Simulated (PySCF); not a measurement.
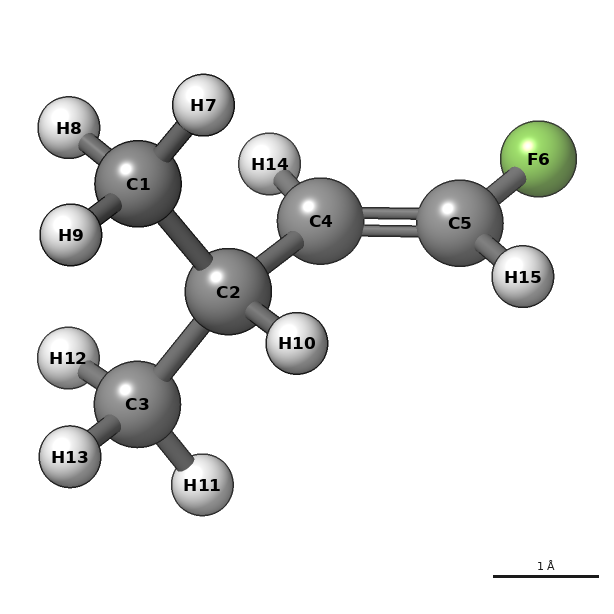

The view is orthographic, and the bar gives the scale. Computed geometry: PBE0-D3(BJ)/def2-SVP optimisation. No frequency run is at hand to confirm it as a minimum.

Write Cartesian coordinates in Å in the frame of the picture: x to the right, y up, z towards the viewer, origin at the mean of the atomic positions.

```xyz
15
C5H9F
C   -0.97   0.81   1.06
C   -0.11  -0.22   0.32
C   -0.97  -1.29  -0.33
C    0.77   0.46  -0.69
C    2.10   0.44  -0.66
F    2.85   1.05  -1.58
H   -0.35   1.56   1.57
H   -1.63   1.35   0.36
H   -1.61   0.32   1.81
H    0.54  -0.71   1.06
H   -0.36  -2.06  -0.82
H   -1.63  -0.85  -1.10
H   -1.62  -1.79   0.41
H    0.28   1.00  -1.51
H    2.70  -0.07   0.10
```

Time and hardware: the PBE0-D3(BJ)/def2-SVP geometry optimisation behind this (15 atoms in its input) took 29 s on one thread (processor not recorded).
